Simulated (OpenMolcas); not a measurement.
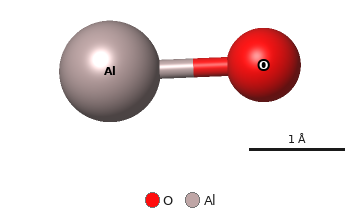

**Figure 1.** The structure as given in the input (ball-and-stick view, seen at an oblique angle). Sticks mark near contacts. Bond lengths as drawn: Al–O 1.62 Å.

**Run report: AlO, single-point calculation (part 1 of 2)**

System: AlO (oxoaluminum), multiplicity 2.
Method: CASPT2/ANO-S-VTZP (OpenMolcas 26.06).

Some settings of this run were made unusual or wrong on purpose. The geometry comes from this level: PBE0-D4/def2-TZVP.

### What the program printed
```
--- Start Module: gateway ---

                                              &GATEWAY

                       available to each process: 1.9 GB of memory, 1 thread

++    Symmetry information:
      ---------------------

                    Character Table for C1

                             E
                    a        1  x, y, xy, Rz, z, xz, Ry, yz, Rx, I
--

++    Basis set information:
      ----------------------

      Basis set label: O.ANO-S...4S3P2D.

      Electronic valence basis set:
      ------------------
      Associated Effective Charge   8.000000 au
      Associated Actual Charge      8.000000 au
      Nuclear Model: Point charge

      Shell  nPrim  nBasis  Cartesian Spherical Contaminant
         s      10       4        X
         p       6       3        X
         d       3       2                 X

      Basis set label: AL.ANO-S...5S4P2D.

      Electronic valence basis set:
      ------------------
      Associated Effective Charge  13.000000 au
      Associated Actual Charge     13.000000 au
      Nuclear Model: Point charge

      Shell  nPrim  nBasis  Cartesian Spherical Contaminant
         s      13       5        X
         p      10       4        X
         d       4       2                 X
--

++    Molecular structure info:
      -------------------------

                    ************************************************
                    **** Cartesian Coordinates / bohr, angstrom ****
                    ************************************************

     Center  Label                x              y              z                     x              y              z
        1      O1               0.000000       0.000000      -0.047092              0.000000       0.000000      -0.024920
        2      AL2              0.000000       0.000000       3.014056              0.000000       0.000000       1.594970
--

            Nuclear Potential Energy             33.97417720 au

--- Stop Module: gateway /rc=_RC_ALL_IS_WELL_ ---

--- Start Module: seward ---

                                              &SEWARD

                       available to each process: 1.9 GB of memory, 1 thread

               SEWARD will generate:
                  Multipole Moment integrals up to order  2
                  Kinetic Energy integrals
                  Nuclear Attraction integrals (point charge)
                  One-Electron Hamiltonian integrals
                  Velocity integrals
                  Orbital angular momentum around (  0.0000   0.0000   1.8748 )
                  Velocity quadrupole around (  0.0000   0.0000   1.8748 )
                  RI decomposed two-electron repulsion integrals stored Cholesky style
                   - acCD auxiliary basis
                   - CD Threshold:   1.00E-04

                   Integrals are discarded if absolute value <: 1.00E-14
                   Integral cutoff threshold is set to       <: 1.00E-16

            Nuclear Potential Energy             33.97417720 au

      Basis set specifications :
      Symmetry species         a
      Basis functions           50

--- Stop Module: seward /rc=_RC_ALL_IS_WELL_ ---

--- Start Module: rasscf ---

                                              &RASSCF

                       available to each process: 1.9 GB of memory, 1 thread

      Header of the ONEINT file:
      --------------------------

      OrdInt status: non-squared

      Cartesian coordinates in angstrom:
      -----------------------------------------------------
      No.  Label        X            Y            Z
      -----------------------------------------------------
       1   O1         0.00000000   0.00000000  -0.02492000
       2   AL2        0.00000000   0.00000000   1.59497000
      -----------------------------------------------------
      Nuclear repulsion energy =   33.97417720

++    Wave function specifications:
      -----------------------------

      Number of closed shell electrons          12
      Number of electrons in active shells       9
      Max number of holes in RAS1 space          0
      Max nr of electrons in RAS3 space          0
      Number of inactive orbitals                6
      Number of active orbitals                  8
      Number of secondary orbitals              36
      Spin quantum number                      0.5
      State symmetry                             1
--

++    Orbital specifications:
      -----------------------

      Symmetry species                           1
                                                 a
      Frozen orbitals                            0
      Inactive orbitals                          6
      Active orbitals                            8
      RAS1 orbitals                              0
      RAS2 orbitals                              8
      RAS3 orbitals                              0
      Secondary orbitals                        36
      Deleted orbitals                           0
      Number of basis functions                 50
--

++    CI expansion specifications:
      ----------------------------

      Number of CSFs                          2352
      Number of determinants                  3920
      Number of root(s) required                 1
      Root chosen for geometry opt.              1
      CI root used                               1

      highest root included in the CI            1
      max. size of the explicit Hamiltonian    200
--

++    Optimization specifications:
      ----------------------------

      RASSCF algorithm: LK RI/DF
      Maximum number of macro iterations       200
      Maximum number of SX iterations          100
      Threshold for RASSCF energy            1.000E-08
      Threshold for max MO rotation          1.000E-01
      Threshold for max BLB element          1.000E-04
      Level shift parameter                  5.000E-01
      Make Quasi-Newton update
--

      The MO-coefficients are taken from the file:
      step2.RasOrb
      Title: RASSCF average (pseudo-natural) orbitals

      Total molecular charge    0.00

      ************************************************************************************************************************
      *                                            Wave function control section                                             *
      ************************************************************************************************************************

                                         RASSCF iterations: Energy and convergence statistics
                                         ----------------------------------------------------

          iter iter root      energy       change     param      element    value   shift minimum  type update hh:mm:ss
 Nr of preliminary CI iterations:   5
        1   1    5    1  -316.88183766    0.00E+00  -3.44E-04    2  11 1  5.97E-04*  0.23   0.00    SX    NO    0:00:00
        2   1    5    1  -316.88183788   -2.22E-07*  9.55E-05   10  30 1 -5.93E-05   0.23   0.00    SX    NO    0:00:00
        3   1    5    1  -316.88183791   -2.23E-08*  2.78E-05   10  18 1 -2.73E-05   0.23   0.00    SX    NO    0:00:00
        4   7    5    1  -316.88184223   -4.32E-06* -2.46E-04    2  11 1 -4.69E-04*  0.23   0.00    SX    NO    0:00:00
        5   3    5    1  -316.88184234   -1.14E-07* -1.91E-04    2  11 1 -6.61E-05   0.23   1.78    LS   YES    0:00:00
        6   4    5    1  -316.88184237   -2.87E-08* -3.98E-05    2  11 1  2.39E-04*  0.23   1.04    QN   YES    0:00:00
        7   1    4    1  -316.88184238   -1.11E-08* -2.50E-05    2  11 1  5.23E-05   0.23   1.21    QN   YES    0:00:00
        8   2    4    1  -316.88184239   -2.13E-09  -1.99E-05    2  11 1 -2.43E-05   0.23   0.99    QN   YES    0:00:00
      Convergence after  8 iterations
        9   1    4    1  -316.88184239   -3.94E-10  -1.99E-05    2  11 1 -2.30E-05   0.23   0.99    QN   YES    0:00:00

      ************************************************************************************************************************
                                                      Wave function printout:
                       occupation of active orbitals, and spin coupling of open shells (u,d: Spin up or down)
      ************************************************************************************************************************

      Note: transformation to natural orbitals
      has been made, which may change the order of the CSFs.

      printout of CI-coefficients larger than  0.05 for root  1
      energy=    -316.881842
      conf/sym  11111111     Coeff  Weight
             1  2222u000   0.96482 0.93087
            86  2220u002   0.05277 0.00278
            91  22ud20u0  -0.05368 0.00288
           104  22udu0ud   0.05667 0.00321
           109  2u2d2u00   0.05368 0.00288
           123  2u2duu0d  -0.05667 0.00321
           155  2202u020   0.09102 0.00828
           174  2ud2uud0  -0.07069 0.00500
           210  2022u200   0.09102 0.00828
           346  2uu2udd0  -0.06296 0.00396

      Natural orbitals and occupation numbers for root  1
      sym 1:   1.996610   1.952796   1.952796   1.959889   1.010803   0.047964   0.047964   0.031180

      ************************************************************************************************************************
      *                                                    Final results                                                     *
      ************************************************************************************************************************

++    Final optimization conditions:
      ------------------------------

      Average CI energy                            -316.88184239
      RASSCF energy for state  1                   -316.88184239
      Super-CI energy                                -0.00000000
      RASSCF energy change                            0.00000000
      Max change in MO coefficients              -3.818E-05
      Max non-diagonal density matrix element    -1.986E-05
      Maximum BLB matrix element                 -2.297E-05
      (orbital pair   2,  11 in symmetry   1)
      Norm of electronic gradient            2.906E-05
--

      Final state energy(ies):
      ------------------------

::    RASSCF root number  1 Total energy:   -316.88184239
      Von Neumann Entropy (Root   1) =  0.94767

      Mulliken population analysis for root number:  1
      -----------------------------------------------

++    Molecular charges:
      ------------------

      Mulliken charges per centre
      ---------------------------

                O1      AL2
      Total    8.7277 12.2723

      N-E     -0.7277  0.7277

      Total electronic charge=   21.000000

      Total            charge=   -0.000000
--

      Expectation values of various properties for root number:  1
      -----------------------------------------------------------

++    Molecular properties:
      ---------------------
```

The OpenMolcas run behind this (2 atoms in its input) needed 3.9 s on one thread of Arm Neoverse V2. The command was `pymolcas step17.input > step17.log`. The host was shared with other jobs.
